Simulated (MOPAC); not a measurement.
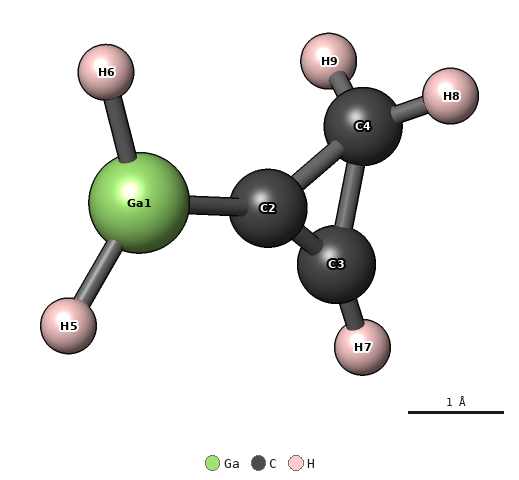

Figure 1. The structure (ball-and-stick view, seen at a tilt; atoms are numbered from 1 in the order of the input). Sticks mark near contacts. Bond lengths as drawn: C–C 1.31 to 1.54 Å, C–Ga 1.97 Å, C–H 1.06 to 1.08 Å and Ga–H 1.57 Å.

Energy and gradient calculation of C3H5Ga

The run: energy and gradient calculation of C3H5Ga. Method and program: PM3, closed shell (MOPAC 23.2.5).

The geometry comes from this level: GFN2-xTB.

Input (job.mop):
```
DISP BONDS GRADIENTS 1SCF PM3 AUX(PRECISION=6) T=10M THREADS=1
C3H5Ga gradient

Ga    -0.833760 +1     1.432240 +1    -1.028120 +1
C      0.146980 +1    -0.027140 +1    -0.139300 +1
C      1.108210 +1    -0.915570 +1    -0.035200 +1
C      0.162300 +1    -0.920880 +1     1.110700 +1
H     -0.412400 +1     1.972130 +1    -2.442470 +1
H     -2.071500 +1     2.076020 +1    -0.309620 +1
H      1.982950 +1    -1.385120 +1    -0.419570 +1
H     -0.559350 +1    -1.725850 +1     1.201180 +1
H      0.476560 +1    -0.505840 +1     2.062410 +1
```

Command:
```bash
mopac job.mop
```

Log:
```
MOPAC v23.2.5
PM3 CALCULATION RESULTS

 *  PM3        - The PM3 Hamiltonian to be used
 *  1SCF       - DO 1 SCF AND THEN STOP
 *  THREADS=1  - MULTI-THREADING NOT USED
 *  AUX        - OUTPUT AUXILIARY INFORMATION
 *  GRADIENTS  - ALL GRADIENTS TO BE PRINTED
 *  DISP       - PRINT DISPERSION AND HYDROGEN BOND ENERGIES
 *  BONDS      - FINAL BOND-ORDER MATRIX TO BE PRINTED
DISP BONDS GRADIENTS 1SCF PM3 AUX(PRECISION=6) T=10M THREADS=1
 C3H5Ga gradient

   ATOM   CHEMICAL          X               Y               Z
  NUMBER   SYMBOL      (ANGSTROMS)     (ANGSTROMS)     (ANGSTROMS)

     1      Ga         -0.83376000  *   1.43224000  *  -1.02812000  *
     2       C          0.14698000  *  -0.02714000  *  -0.13930000  *
     3       C          1.10821000  *  -0.91557000  *  -0.03520000  *
     4       C          0.16230000  *  -0.92088000  *   1.11070000  *
     5       H         -0.41240000  *   1.97213000  *  -2.44247000  *
     6       H         -2.07150000  *   2.07602000  *  -0.30962000  *
     7       H          1.98295000  *  -1.38512000  *  -0.41957000  *
     8       H         -0.55935000  *  -1.72585000  *   1.20118000  *
     9       H          0.47656000  *  -0.50584000  *   2.06241000  *

          CARTESIAN COORDINATES

    NO.       ATOM           X           Y           Z

     1        Ga         -0.8338      1.4322     -1.0281
     2         C          0.1470     -0.0271     -0.1393
     3         C          1.1082     -0.9156     -0.0352
     4         C          0.1623     -0.9209      1.1107
     5         H         -0.4124      1.9721     -2.4425
     6         H         -2.0715      2.0760     -0.3096
     7         H          1.9829     -1.3851     -0.4196
     8         H         -0.5594     -1.7259      1.2012
     9         H          0.4766     -0.5058      2.0624

           Empirical Formula: C3 H5 Ga  =     9 atoms

      MOLECULAR POINT GROUP   :   Cs

      RHF CALCULATION, NO. OF DOUBLY OCCUPIED LEVELS = 10

 -------------------------------------------------------------------------------
 DISP BONDS GRADIENTS 1SCF PM3 AUX(PRECISION=6) T=10M THREADS=1
 C3H5Ga gradient

     1SCF WAS SPECIFIED, SO BFGS WAS NOT USED
     SCF FIELD WAS ACHIEVED

                              PM3 CALCULATION

          FINAL HEAT OF FORMATION =        141.98667 KCAL/MOL =     594.07221 KJ/MOL

          TOTAL ENERGY            =     -11221.06718 KCAL/MOL = ELECTRONIC ENERGY + CORE-CORE REPULSION
          ENERGY OF ATOMS         =      11363.05385 KCAL/MOL
                              SUM =        141.98667 KCAL/MOL
          DISPERSION ENERGY       =          0.00000 KCAL/MOL
                              SUM =        141.98667 KCAL/MOL = FINAL HEAT OF FORMATION

          TOTAL ENERGY            =       -486.59153 EV
          ELECTRONIC ENERGY       =      -1487.85824 EV
          CORE-CORE REPULSION     =       1001.26671 EV
          COSMO AREA              =        118.49 SQUARE ANGSTROMS
          COSMO VOLUME            =        101.50 CUBIC ANGSTROMS

          GRADIENT NORM           =         91.58986          =       30.52995 PER ATOM
          IONIZATION POTENTIAL    =         10.075159 EV
          HOMO LUMO ENERGIES (EV) =        -10.075 -3.077
          NO. OF FILLED LEVELS    =         10
          MOLECULAR WEIGHT        =        110.8075         POINT GROUP:  Cs

          MOLECULAR DIMENSIONS (Angstroms)

            Atom       Atom       Distance
            H     7    H     6     5.33199
            H     5    H     9     4.73513
            H     8    H     9     1.77598

          SCF CALCULATIONS        =          1

          WALL-CLOCK TIME         =      0.016 SECONDS
          COMPUTATION TIME        =      0.013 SECONDS

          LARGEST ATOMIC GRADIENTS

          Atom     Label                     Cartesian Gradients           Cartesian Coordinates       |Gradient|
                                           X          Y          Z        X          Y          Z

             1      Ga                 -32.568     46.288    -26.628   -0.83376    1.43224   -1.02812     62.548
             4       C                  -7.191    -21.332     39.083    0.16230   -0.92088    1.11070     45.103
             2       C                  31.806    -23.199     -5.401    0.14698   -0.02714   -0.13930     39.736
             6       H                  13.375     -5.627     -9.606   -2.07150    2.07602   -0.30962     17.402
             5       H                  -6.313     -3.872     14.672   -0.41240    1.97213   -2.44247     16.435
             7       H                  -8.222      3.445      5.055    1.98295   -1.38512   -0.41957     10.248
             9       H                   1.495     -1.435     -9.092    0.47656   -0.50584    2.06241      9.325
             8       H                   6.439      4.413     -4.917   -0.55935   -1.72585    1.20118      9.225
             3       C                   1.179      1.320     -3.168    1.10821   -0.91557   -0.03520      3.629

       FINAL  POINT  AND  DERIVATIVES

   PARAMETER     ATOM    TYPE            VALUE        GRADIENT
      1          1 Ga    CARTESIAN X    -0.833760    -32.567598  KCAL/ANGSTROM
      2          1 Ga    CARTESIAN Y     1.432240     46.288254  KCAL/ANGSTROM
      3          1 Ga    CARTESIAN Z    -1.028120    -26.627573  KCAL/ANGSTROM
      4          2  C    CARTESIAN X     0.146980     31.805863  KCAL/ANGSTROM
      5          2  C    CARTESIAN Y    -0.027140    -23.199192  KCAL/ANGSTROM
      6          2  C    CARTESIAN Z    -0.139300     -5.400596  KCAL/ANGSTROM
      7          3  C    CARTESIAN X     1.108210      1.179080  KCAL/ANGSTROM
      8          3  C    CARTESIAN Y    -0.915570      1.320270  KCAL/ANGSTROM
      9          3  C    CARTESIAN Z    -0.035200     -3.167665  KCAL/ANGSTROM
     10          4  C    CARTESIAN X     0.162300     -7.191184  KCAL/ANGSTROM
     11          4  C    CARTESIAN Y    -0.920880    -21.332241  KCAL/ANGSTROM
     12          4  C    CARTESIAN Z     1.110700     39.082917  KCAL/ANGSTROM
     13          5  H    CARTESIAN X    -0.412400     -6.312519  KCAL/ANGSTROM
     14          5  H    CARTESIAN Y     1.972130     -3.872123  KCAL/ANGSTROM
     15          5  H    CARTESIAN Z    -2.442470     14.672344  KCAL/ANGSTROM
     16          6  H    CARTESIAN X    -2.071500     13.374836  KCAL/ANGSTROM
     17          6  H    CARTESIAN Y     2.076020     -5.626924  KCAL/ANGSTROM
     18          6  H    CARTESIAN Z    -0.309620     -9.605995  KCAL/ANGSTROM
     19          7  H    CARTESIAN X     1.982950     -8.221719  KCAL/ANGSTROM
     20          7  H    CARTESIAN Y    -1.385120      3.444651  KCAL/ANGSTROM
     21          7  H    CARTESIAN Z    -0.419570      5.055374  KCAL/ANGSTROM
     22          8  H    CARTESIAN X    -0.559350      6.438733  KCAL/ANGSTROM
     23          8  H    CARTESIAN Y    -1.725850      4.412633  KCAL/ANGSTROM
     24          8  H    CARTESIAN Z     1.201180     -4.916969  KCAL/ANGSTROM
     25          9  H    CARTESIAN X     0.476560      1.494508  KCAL/ANGSTROM
     26          9  H    CARTESIAN Y    -0.505840     -1.435330  KCAL/ANGSTROM
     27          9  H    CARTESIAN Z     2.062410     -9.091835  KCAL/ANGSTROM

   ATOM   CHEMICAL          X               Y               Z
  NUMBER   SYMBOL      (ANGSTROMS)     (ANGSTROMS)     (ANGSTROMS)

     1      Ga         -0.83376000  *   1.43224000  *  -1.02812000  *
     2       C          0.14698000  *  -0.02714000  *  -0.13930000  *
     3       C          1.10821000  *  -0.91557000  *  -0.03520000  *
     4       C          0.16230000  *  -0.92088000  *   1.11070000  *
     5       H         -0.41240000  *   1.97213000  *  -2.44247000  *
     6       H         -2.07150000  *   2.07602000  *  -0.30962000  *
     7       H          1.98295000  *  -1.38512000  *  -0.41957000  *
     8       H         -0.55935000  *  -1.72585000  *   1.20118000  *
     9       H          0.47656000  *  -0.50584000  *   2.06241000  *

                             CARTESIAN COORDINATES

   1   Ga       -0.833760000     1.432240000    -1.028120000
   2    C        0.146980000    -0.027140000    -0.139300000
   3    C        1.108210000    -0.915570000    -0.035200000
   4    C        0.162300000    -0.920880000     1.110700000
   5    H       -0.412400000     1.972130000    -2.442470000
   6    H       -2.071500000     2.076020000    -0.309620000
   7    H        1.982950000    -1.385120000    -0.419570000
   8    H       -0.559350000    -1.725850000     1.201180000
   9    H        0.476560000    -0.505840000     2.062410000

           Empirical Formula: C3 H5 Ga  =     9 atoms

      MOLECULAR POINT GROUP   :   Cs

                  EIGENVALUES
 -37.35423 -22.15243 -19.72432 -17.85015 -15.15499 -14.44279 -12.72137 -11.28645
 -10.41510 -10.07516  -3.07702  -1.01125  -0.22736   0.18295   0.84759   2.79947
   3.09279   3.69074   4.64159   4.73794   5.23237

              NET ATOMIC CHARGES AND DIPOLE CONTRIBUTIONS

  ATOM NO.   TYPE          CHARGE      No. of ELECS.   s-Pop       p-Pop
    1         Ga           0.239396        2.7606     1.13009     1.63051
    2          C          -0.329245        4.3292     1.33441     2.99483
    3          C          -0.097929        4.0979     1.21683     2.88110
    4          C          -0.105282        4.1053     1.15052     2.95476
    5          H          -0.004102        1.0041     1.00410
    6          H           0.000586        0.9994     0.99941
    7          H           0.155616        0.8444     0.84438
    8          H           0.070234        0.9298     0.92977
    9          H           0.070727        0.9293     0.92927
 DIPOLE           X         Y         Z       TOTAL
 POINT-CHG.    -0.337     0.764    -0.668     1.069
 HYBRID         0.658    -0.833     0.395     1.133
 SUM            0.321    -0.070    -0.272     0.427

          ATOMIC ORBITAL ELECTRON POPULATIONS

     Atom    s        px        py        pz
    1 Ga   1.13009   0.54728   0.38838   0.69486
    2  C   1.33441   1.00887   0.98977   0.99619
    3  C   1.21683   0.94246   0.95824   0.98040
    4  C   1.15052   1.02495   1.02428   0.90553
    5  H   1.00410
    6  H   0.99941
    7  H   0.84438
    8  H   0.92977
    9  H   0.92927

          BONDING CONTRIBUTION OF EACH M.O.

  1.8281  1.8200  1.7037  1.9837  2.0773  1.9522  1.9895  2.0682  2.0307  2.1834
 -0.3254 -1.6154 -1.8986 -2.1809 -1.8470 -2.0629 -2.0105 -2.0020 -1.8990 -1.9460
 -1.8491

            (VALENCIES)   BOND ORDERS

     1 Ga     (2.991)     6  H 0.969     5  H 0.964     2  C 0.909     3  C 0.115     4  C 0.029

     2  C     (3.812)     3  C 1.873     4  C 0.965     1 Ga 0.909     5  H 0.016     6  H 0.014     7  H 0.013
                          8  H 0.010     9  H 0.010

     3  C     (3.927)     2  C 1.873     4  C 0.978     7  H 0.942     1 Ga 0.115

     4  C     (3.941)     3  C 0.978     8  H 0.971     9  H 0.970     2  C 0.965     1 Ga 0.029     7  H 0.019

     5  H     (1.000)     1 Ga 0.964     2  C 0.016     6  H 0.010

     6  H     (1.000)     1 Ga 0.969     2  C 0.014     5  H 0.010

     7  H     (0.976)     3  C 0.942     4  C 0.019     2  C 0.013

     8  H     (0.995)     4  C 0.971     2  C 0.010

     9  H     (0.995)     4  C 0.970     2  C 0.010

 *                    *
 * JOB ENDED NORMALLY *
 *                    *

 TOTAL JOB TIME:             0.02 SECONDS

 == MOPAC DONE ==
```

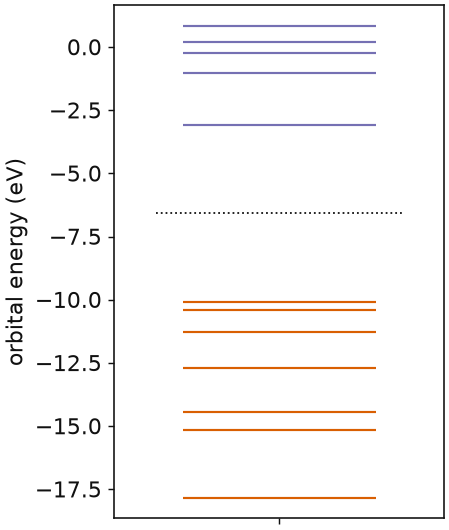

Figure 2. Orbital energies near the frontier; the dotted line parts filled from empty levels, and levels within 0.02 eV of each other stand side by side. Highest filled −10.08 eV, lowest empty −3.08 eV, 7.00 eV apart.

Results in brief:

| quantity | value |
| --- | --- |
| outcome | converged |
| total energy | −17.881909 hartree |
| dispersion energy | 0.000000 hartree |
| heat of formation | 141.99 kcal/mol |
| basis functions | 21 |
| largest force | 2.712 eV/Å |
| HOMO | −10.07 eV |
| LUMO | −3.08 eV |
| dipole moment | 0.43 D |
| hardware | 1 thread of Arm Neoverse N1, 90 GiB of memory available, shared host |
| peak memory | 0.075 GiB |

Remarks:

MOPAC's energies along a path are heats of formation.
